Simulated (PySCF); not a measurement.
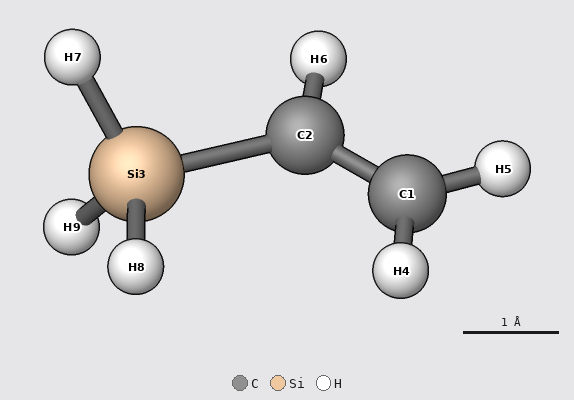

The input geometry (ball-and-stick view, seen at a tilt; atoms are numbered from 1 in the order of the input). Bond lengths as drawn: C–C 1.32 Å, C–H 1.08 Å, C–Si 1.88 Å and H–Si 1.46 to 1.47 Å.

# Geometry relaxation, with input and output: C₂H₆Si

The run: geometry relaxation of C₂H₆Si (vinylsilane), SMILES C=C[SiH3]. Method and program: PBE0-D3(BJ)/def2-SVP geometry optimisation, gas phase (PySCF 2.14.0).

### What the program printed
```
step   0  E = -368.90589610  max force = 0.017294
step   1  E = -368.90787695  max force = 0.002001
step   2  E = -368.90792973  max force = 0.000310
step   3  E = -368.90795570  max force = 0.000546
step   4  E = -368.90796341  max force = 0.000278
optimisation converged
```

### Trajectory as extended XYZ (Å, eV, eV/Å), 5 frames, from step=0 to step=4
```
9
Properties=species:S:1:pos:R:3:forces:R:3 step=0 energy=-10038.44074
C     1.5242   -0.1033   -0.2796    0.1822  -0.0435  -0.2231
C     0.5005    0.0531    0.5447   -0.8605   0.0291   0.0884
Si   -1.3114    0.0479    0.0388    0.8893   0.0159   0.2788
H     1.3813   -0.2564   -1.3377   -0.0850  -0.1063  -0.6479
H     2.5516   -0.0859    0.0540    0.5264   0.0212   0.2329
H     0.7137    0.2042    1.5975    0.1045   0.0795   0.5006
H    -2.0381   -0.8998    0.8890   -0.3665  -0.3366   0.2931
H    -1.4345   -0.3409   -1.3661   -0.0683  -0.1461  -0.5866
H    -1.8602    1.3931    0.2364   -0.3221   0.4868   0.0637
9
Properties=species:S:1:pos:R:3:forces:R:3 step=1 energy=-10038.49465
C     1.5296   -0.1209   -0.2869    0.0236  -0.0134  -0.0472
C     0.5069    0.0582    0.5563    0.0050   0.0361   0.1029
Si   -1.2932    0.0608    0.0515   -0.0630  -0.0057  -0.0212
H     1.3762   -0.2906   -1.3597   -0.0068  -0.0020   0.0275
H     2.5724   -0.1057    0.0532   -0.0356  -0.0028  -0.0106
H     0.7415    0.2239    1.6182   -0.0085  -0.0030  -0.0478
H    -2.0803   -0.9063    0.8809    0.0317  -0.0025  -0.0207
H    -1.4120   -0.3151   -1.3917    0.0179   0.0081   0.0185
H    -1.9109    1.4108    0.2532    0.0358  -0.0147  -0.0014
9
Properties=species:S:1:pos:R:3:forces:R:3 step=2 energy=-10038.49608
C     1.5237   -0.1258   -0.2798   -0.0053   0.0013   0.0069
C     0.5041    0.0678    0.5649    0.0160  -0.0038  -0.0139
Si   -1.2921    0.0616    0.0463   -0.0131   0.0068   0.0041
H     1.3645   -0.3070   -1.3493   -0.0024  -0.0058   0.0107
H     2.5669   -0.1111    0.0563   -0.0069  -0.0006  -0.0069
H     0.7390    0.2445    1.6234   -0.0005   0.0051  -0.0018
H    -2.0738   -0.9227    0.8586    0.0023   0.0040  -0.0108
H    -1.3925   -0.3019   -1.4008    0.0125   0.0070   0.0107
H    -1.9100    1.4092    0.2555   -0.0027  -0.0139   0.0010
9
Properties=species:S:1:pos:R:3:forces:R:3 step=3 energy=-10038.49679
C     1.5192   -0.1381   -0.2747   -0.0138   0.0030   0.0179
C     0.5036    0.0774    0.5696    0.0030  -0.0046  -0.0281
Si   -1.2906    0.0682    0.0446    0.0187   0.0011   0.0009
H     1.3537   -0.3376   -1.3396    0.0005  -0.0049  -0.0039
H     2.5635   -0.1249    0.0565    0.0110   0.0002   0.0013
H     0.7406    0.2716    1.6239    0.0065   0.0053   0.0130
H    -2.0709   -0.9349    0.8334   -0.0083  -0.0038  -0.0004
H    -1.3700   -0.2743   -1.4082   -0.0071   0.0021  -0.0035
H    -1.9192    1.4071    0.2692   -0.0105   0.0015   0.0027
9
Properties=species:S:1:pos:R:3:forces:R:3 step=4 energy=-10038.49700
C     1.5188   -0.1463   -0.2697   -0.0013   0.0014   0.0060
C     0.5037    0.0853    0.5707   -0.0010  -0.0049  -0.0143
Si   -1.2895    0.0716    0.0417    0.0063   0.0037   0.0035
H     1.3523   -0.3605   -1.3316    0.0027  -0.0028  -0.0033
H     2.5634   -0.1329    0.0610    0.0047   0.0010   0.0031
H     0.7409    0.2937    1.6225   -0.0001   0.0025   0.0042
H    -2.0678   -0.9454    0.8148   -0.0031  -0.0028   0.0026
H    -1.3639   -0.2544   -1.4150   -0.0030  -0.0001  -0.0045
H    -1.9279    1.4035    0.2803   -0.0053   0.0021   0.0026
```

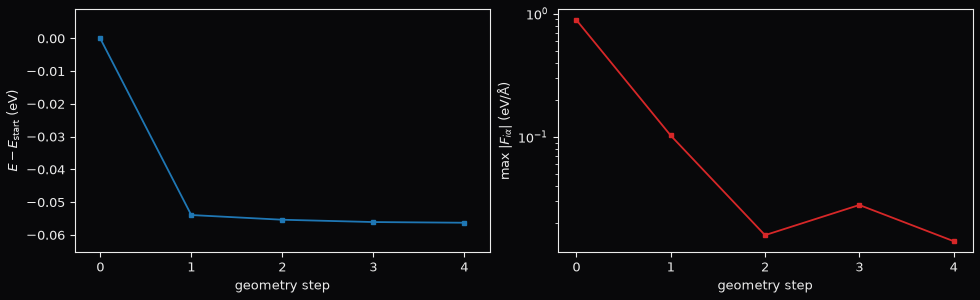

Progress of the relaxation, step by step (steps are counted from 0).

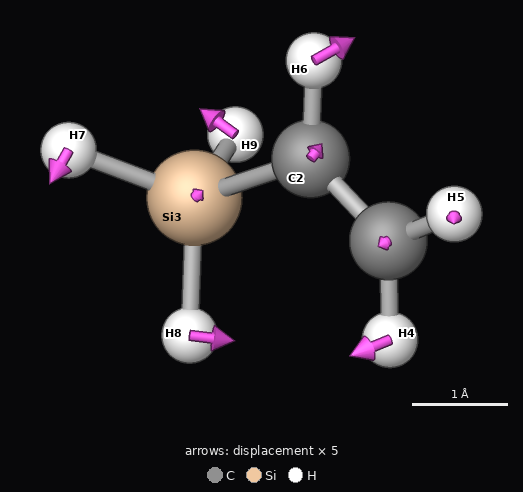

The starting structure with the displacements as pink arrows, magnified 5 times (ball-and-stick view, seen at a tilt). The two geometries are laid on each other by the best rigid fit. H6 moves most after the best rigid fit: 0.11 Å. By element the largest moves are H 0.11 Å, C 0.04 Å, Si 0.03 Å. Distances before and after: Si3–H8 1.463 → 1.495 Å, Si3–H7 1.466 → 1.496 Å, C1–H4 1.079 → 1.096 Å, C1–C2 1.324 → 1.338 Å. Among the angles that change: C2–Si3–H7 108.9° → 111.0°. Over 4 geometry steps the energy falls by 0.056 eV. The largest force component goes from 0.89 to 0.014 eV/Å. (Atoms are counted from 1 in the order of the input.)

The run was set up as follows.

### Input file
```
{"job": {"xc": "PBE0", "basis": "def2-SVP", "d3": "d3bj", "grid": 1, "kind": "geom"}, "charge": 0, "multiplicity": 1}
C      1.524155    -0.103312    -0.279618
C      0.500517     0.053104     0.544701
Si    -1.311435     0.047871     0.038823
H      1.381282    -0.256384    -1.337729
H      2.551621    -0.085894     0.053971
H      0.713754     0.204198     1.597445
H     -2.038047    -0.899771     0.889013
H     -1.434505    -0.340941    -1.366105
H     -1.860219     1.393117     0.236378
```

The first line tells a small driver script what to run in PySCF; the rest is the geometry in Å.

Launched with:
```bash
OMP_NUM_THREADS=1 python <driver script> task.json out
```

### Key numbers

| quantity | value |
| --- | --- |
| outcome | converged |
| total energy | −368.907963 hartree |
| dipole moment | 0.74 D |
| point group | Cs |
| hardware | 1 CPU thread, shared host |
| wall time | 8.1 s |
| peak memory | 0.33 GiB |

Hardware used: one thread of Arm Neoverse V1. The machine was shared with other jobs.
